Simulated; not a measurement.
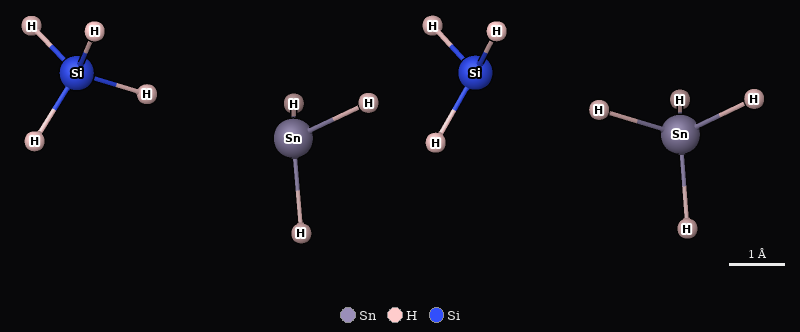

Two geometries of SnSiH7 (multiplicity 2), drawn at one scale. One is the start of a relaxation, the other its converged end. The picture is a ball-and-stick view, seen at a tilt.

Method: UKS PBE-D4/def2-SVP. Settings: collinear spin; force threshold 0.03 eV/Å; at most 50 steps.

Which one is relaxed?

The left one is the relaxed one. The run was meant to prepare an end point of a later path (reaction) calculation, from a guessed geometry; whether the relaxed structure still is that end point isn't judged here. The largest move after the best rigid fit is that of an H atom, 1.12 Å. By element the largest moves are H 1.12 Å, Sn 0.28 Å, Si 0.03 Å. Near-neighbour distances that change, for instance: H–Sn 1.743 → 3.143 Å, H–Si 2.659 → 1.510 Å, H–Sn 1.726 → 1.743 Å. New bonds form, among them: H–Si (2.66 → 1.51 Å). Bonds break, among them: H–Sn (1.74 → 3.14 Å). Among the angles between lasting bonds that change: H–Si–H 111.8° → 109.6°. Over 11 accepted moves (12 points after the start) the energy falls by 60.0 kJ/mol. Largest force component: 0.16 eV/Å at the start, 0.015 eV/Å at the end. The line search rejected the trial step at point 7 of the run, counted from 0.

Limits of the set-up: the start holds two separate molecules, 2.7 Å apart at their closest, whose relative position is a soft coordinate.

Timing: the PBE-D4/def2-SVP relaxation behind this (9 atoms in its input) needed 20 s on 2 threads of Arm Neoverse V2, with a peak memory of 0.17 GiB. The command was `dft run input.yaml --threads 2 --pin off --max-ram 3072MiB --backend cpu --events-out ev --progress --plain --runs-dir out`. The host was shared with other jobs. The program was a development build.
